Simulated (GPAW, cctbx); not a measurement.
# LiCu2Se2: deformation density and structure factors from DFT

Question: by how much does bonding change the X-ray structure factors of LiCu2Se2, and what does a routine refinement make of it?

The cell comes from substitution in a known structure type and wasn't matched to any measured phase. All numbers below are calculated.

**1. Relax the structure**

The density hangs on the geometry, so cell and atoms are relaxed first, with the symmetry held. The cutoff is set higher than for the density because stress converges slowly with plane waves.

Settings: GPAW 26.7.0, PBE, 670 eV, 4×4×4 k-points, Fermi–Dirac width 0.05 eV, BFGS to 0.03 eV/Å.

```text
cell
1.0
     0.000000000   -3.585000000    0.000000000
     3.585000000    0.000000000    0.000000000
    -1.792500000    1.792500000    6.533000000
Se Cu Li
2 2 1
Direct
0.642300000 0.642300000 0.284600000
0.357700000 0.357700000 0.715400000
0.250000000 0.750000000 0.500000000
0.750000000 0.250000000 0.500000000
0.000000000 0.000000000 0.000000000
```

```console
$ OMP_NUM_THREADS=1 mpirun -n 4 gpaw python run.py > gpaw.log
```

```text
BFGS:    0      -17.096321        3.958969
BFGS:    1      -17.623714        2.687274
BFGS:    2      -18.180925        0.525778
BFGS:    3      -18.218863        0.170704
...
BFGS:    7      -18.232108        0.139264
BFGS:    8      -18.235510        0.073146
BFGS:    9      -18.236089        0.021088
cell  3.7056 3.7056 7.2549  104.80 104.80 90.00
volume 92.898 A^3, largest force 0.019 eV/A, largest stress 0.18 GPa
```

After 9 steps the volume has changed by +10.6 % and the energy by -1.140 eV; the largest stress left is 0.18 GPa. It took 2.5 min on 4 cores of Intel(R) Xeon(R) Platinum 8488C (Sapphire Rapids) (shared host), peak memory 1.5 GiB.

Relaxed structure: I4/mmm (no. 139), a = 3.7056 Å, b = 3.7056 Å, c = 13.5304 Å, α = 90.00°, β = 90.00°, γ = 90.00°.

| atom | mult. | x | y | z |
| --- | --- | --- | --- | --- |
| Se1 | 4 | 1/2 | 1/2 | 0.1278 |
| Cu1 | 4 | 1/2 | 0 | 1/4 |
| Li1 | 2 | 0 | 0 | 0 |

**2. The all-electron density**

X-rays see the whole electron density, so the PAW density is rebuilt with its core regions. Subtracting spherical free atoms from the same code cancels the cores and leaves the deformation density Δρ, the part due to bonding.

Settings: PBE, 550 eV, 5×5×5 k-points, Fermi–Dirac width 0.05 eV; primitive cell of 5 atoms.

```console
$ OMP_NUM_THREADS=1 mpirun -n 4 gpaw python run.py > gpaw.log
```

```text
|iter:   1|       0s |  -20.433824 | +0.23 |       |
|iter:   2|       1s |  -19.086679 | -1.27 | -0.97 |
|iter:   3|       2s |  -18.296559 | -1.23 | -1.14 |
...
|iter:   8|       8s |  -18.188130c| -6.09 | -3.43 |
|iter:   9|       9s |  -18.188136c| -6.75 | -3.84 |
|iter:  10|      10s |  -18.188134c| -7.49c| -4.37c|
```

```text
gpts.py:43: UserWarning: Initial realspace grid (21,21,40) inconsistent with symmetries.
gpts.py:43: UserWarning: Initial realspace grid (21,21,40) inconsistent with symmetries.
gpts.py:43: UserWarning: Initial realspace grid (21,21,40) inconsistent with symmetries.
gpts.py:43: UserWarning: Initial realspace grid (21,21,40) inconsistent with symmetries.
gpts.py:70: UserWarning: Using symmetrized grid: (40,40,40).
gpts.py:70: UserWarning: Using symmetrized grid: (40,40,40).
gpts.py:70: UserWarning: Using symmetrized grid: (40,40,40).
gpts.py:70: UserWarning: Using symmetrized grid: (40,40,40).
grid (80, 80, 80)  electrons 129.000  moved by bonding 0.746 e
deformation density beyond 0.5 A of the nuclei: max 0.057, min -0.158 e/A^3
atom        x       y       z   Voronoi charge  moment
Se1    0.6278  0.6278  0.2555     -0.174       0.00
Se2    0.3722  0.3722  0.7445     -0.174       0.00
Cu3    0.2500  0.7500  0.5000      0.080       0.00
Cu4    0.7500  0.2500  0.5000      0.080       0.00
Li5    0.0000  0.0000  0.0000      0.189       0.00
mean inner potential of superposed free atoms 14.940 V
total magnetic moment 0.000 muB
```

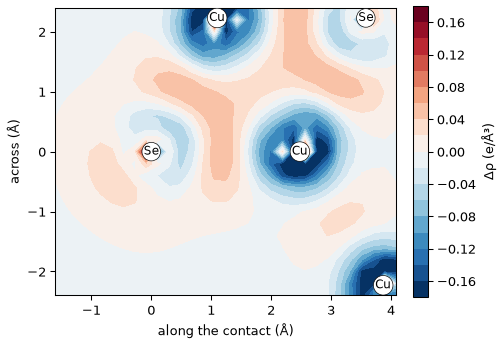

Deformation density in a plane through the shortest contact of the Se atom at the origin; red gains electrons, blue loses them.

Se gains most (-0.17 e) and Li loses most (+0.19 e), as electronegativity suggests. Such charges fall far short of formal ones, since overlapping free atoms already put density on their neighbours. Along the shortest contact from the Se atom at the map's origin, Se–Cu at 2.48 Å, Δρ is +0.05 e/Å³ at the midpoint: a modest build-up. At the midpoints of other shortest contacts it is +0.03 (Cu–Cu, 2.62 Å) and 0.00 (Se–Li, 3.14 Å) e/Å³. Point values carry grid noise of about 0.01 e/Å³. The run needed 10 iterations, 24 s.

**3. From the density to structure factors**

The Fourier components of Δρ, added to those of the free atoms, give the static X-ray structure factors; the Mott–Bethe relation turns them into the Fourier components V of the potential that fast electrons feel.

```text
static structure factors of the conventional cell: F in electrons, V (Mott-Bethe) in volts
   h  k  l      d  |F| table  |F| free   |F| DFT   change   |V| free  |V| DFT  change %
   0  0  2  6.7652   111.099   111.021   111.023    0.002     4.191    4.189     -0.1
   1  0  1  3.5740    78.463    78.495    78.846    0.351     3.146    3.035     -3.5
   0  0  4  3.3826    11.221    11.637    12.339    0.702     0.574    0.376    -34.5
   1  0  3  2.8632    86.996    87.050    87.126    0.076     4.046    4.030     -0.4
   1  1  0  2.6203    17.396    18.028    18.584    0.556     1.350    1.256     -7.0
   1  1  2  2.4434    93.210    92.592    92.034   -0.558     3.634    3.716      2.3
   0  0  6  2.2551    76.706    76.068    75.675   -0.392     2.479    2.528      2.0
   1  0  5  2.1854    69.695    69.702    69.601   -0.101     2.797    2.809      0.4
   1  1  4  2.0715   185.805   185.157   184.413   -0.745     6.406    6.485      1.2
   2  0  0  1.8528   184.243   183.524   182.776   -0.747     6.307    6.371      1.0
   2  0  2  1.7870    82.638    82.040    81.475   -0.566     2.576    2.620      1.7
   1  0  7  1.7138    71.201    71.127    70.799   -0.329     2.175    2.199      1.1
   1  1  6  1.7092    93.449    92.848    92.323   -0.525     3.123    3.161      1.2
   0  0  8  1.6913   176.025   175.324   174.658   -0.667     5.741    5.789      0.8
```

The largest X-ray change is -0.75 e on 200, 0.4 % of |F|. For electrons V goes as (Z − F)/g², so a change of F counts against Z − F, which is small at low angle and wherever the atoms' terms cancel: |V| of 004 moves by -34.5 % (0.57 to 0.38 V) against +6.0 % in |F|. The last three rows still change by up to 0.67 e; the table stops while the angles are still low. The tabulated Hartree–Fock atoms differ from the free DFT atoms by up to 0.72 e, so the choice of reference atom matters too.

**4. Refining ordinary atoms against data with bonding**

Routine crystallography fits spherical atoms. To see the bias, intensities are simulated from tabulated atoms plus the DFT change ΔF, so that bonding alone can misfit (6080 reflections of the full sphere, merged to the counts below, to 0.4 Å, 1 % proportional noise plus counting noise, assumed isotropic U as listed, Δρ smeared by the mean U) and refined with cctbx over different ranges.

| range | data | R1 | GooF | U Se1 (true 0.0072) | U Cu1 (true 0.0077) | U Li1 (true 0.0132) | largest shift (Å) | Δρ max, min (e/Å³) |
| --- | --- | --- | --- | --- | --- | --- | --- | --- |
| all data | 502 | 0.0045 | 1.01 | 0.0072 | 0.0077 | 0.0134 | 0.0000 | 0.22, -0.26 |
| low resolution, d > 0.84 | 73 | 0.0031 | 1.22 | 0.0070 | 0.0076 | 0.0132 | 0.0000 | 0.14, -0.09 |
| high order, d < 0.75 | 410 | 0.0054 | 0.95 | 0.0072 | 0.0077 | 0.0135 | 0.0000 | 0.22, -0.26 |
| occupancies free, d > 0.7 | 112 | 0.0030 | 1.10 | 0.0072 | 0.0075 | 0.0120 | 0.0001 | 0.21, -0.14 |

With all data GooF is 1.01, so at this noise the bonding hardly shows; the top residual peak, near noise level, lies 1.32 Å from Li and 2.65 Å from Se. No U is off by more than 3 s.u. at low resolution. With Se1 held at 1 and the scale free, the other occupancies refine to Cu1 0.996(0.001) and Li1 0.980(0.017), on sites that are all full: they absorb part of the misfit, and only ratios to the fixed site mean anything.

**5. Answer**

Bonding moves 0.75 e in the primitive cell of LiCu2Se2 and changes the structure factors of the conventional cell in the table above by at most 0.75 e (200, 0.4 %), and among reflections above 2 % of the strongest by up to 6.0 % (004). The shortest bond, Se–Cu, has Δρ = +0.05 e/Å³ at its midpoint. With all data GooF is 1.01, so at this noise the bonding hardly shows. Limits: static density, frozen cores, no spin–orbit coupling.

[Outputs are excerpts: Python notices, other lines and further rows are left out; steps that failed or that the build refused (PBEsol, TPSS) are not shown.]

[Logs are printed without paths, hosts, clocks, repeated set-up lines and the standing remarks that a program may print on its own settings, such as how far it seeks lower states.]
